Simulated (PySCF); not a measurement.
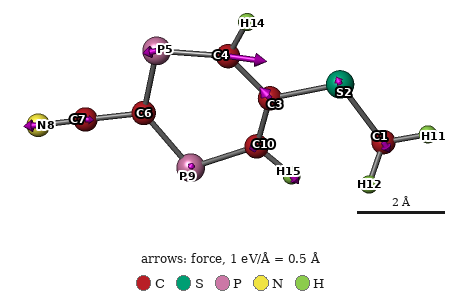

Starting geometry of C$_{6}$H$_{5}$NP$_{2}$S with the computed forces as purple arrows. A ball-and-stick model, seen at a tilt.

The start comes from GFN2-xTB. Its atoms were then displaced at random by about 0.01 Å.

Level of theory: PySCF, PBE0-D3(BJ)/def2-SVP geometry optimisation, gas phase. 

### Is this structure relaxed? If not, where do the atoms go?

It isn't relaxed: the largest force vector, on a C atom, is 1.86 eV/Å. The final displacements follow the starting forces only in part (cosine between the two patterns 0.47). After 6 geometry steps the energy has fallen by 5.97 kJ/mol. The largest move after the best rigid fit is that of an H atom, 0.055 Å. By element the largest moves are H 0.055 Å, C 0.039 Å, P 0.025 Å, S 0.025 Å, N 0.020 Å. Some distances before and after: C–P 1.686 → 1.719 Å, C–C 1.427 → 1.407 Å, C–S 1.781 → 1.797 Å, C–C 1.384 → 1.399 Å. Among the angles between lasting bonds that change: C–C–H 111.9° → 116.4°, P–C–H 116.8° → 113.6°.

The PBE0-D3(BJ)/def2-SVP geometry optimisation behind this (15 atoms in its input) took 3.4 min of wall time on one thread of Arm Neoverse N1, with a peak memory of 0.79 GiB. The host was shared with other jobs.
